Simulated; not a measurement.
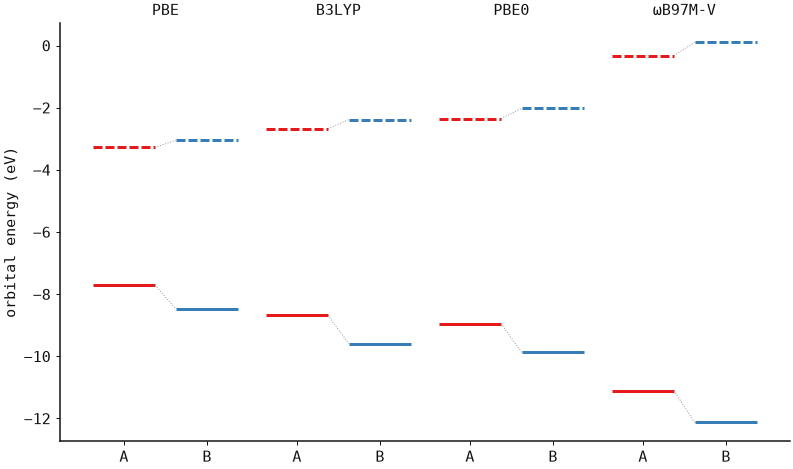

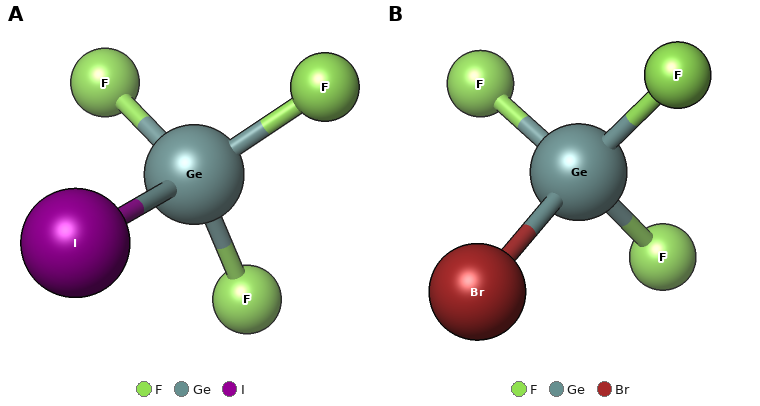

One change: A, GeIF₃ (SMILES [F][Ge]([F])([F])[I]), becomes B, GeBrF₃ (SMILES [F][Ge]([F])([F])[Br]). I on Ge is replaced by Br. HOMO (solid) and LUMO (dashed) computed in def2-TZVPP at PBE0-D4/def2-TZVP geometries, both minima by their frequencies, gas phase. Empty levels above zero depend strongly on the basis.

What does the change do to HOMO and LUMO?

Answer. PBE: the HOMO falls by 0.76 eV, the LUMO rises by 0.23 eV, and the separation goes from 4.43 to 5.42 eV. B3LYP: the HOMO falls by 0.91 eV, the LUMO rises by 0.29 eV, and the separation goes from 6.01 to 7.21 eV. PBE0: the HOMO falls by 0.93 eV, the LUMO rises by 0.33 eV, and the separation goes from 6.59 to 7.86 eV. ωB97M-V: the HOMO falls by 1.02 eV, the LUMO rises by 0.43 eV, and the separation goes from 10.78 to 12.24 eV.

Do the functionals agree on the effect?

Answer. They agree on the direction for both levels; the HOMO shift lies between −1.02 and −0.76 eV and the LUMO shift between 0.23 and 0.43 eV, while the separations themselves differ by up to 6.8 eV between functionals.

Caveats: core potentials past krypton; spin-orbit coupling is left out, and with I it can shift these values.
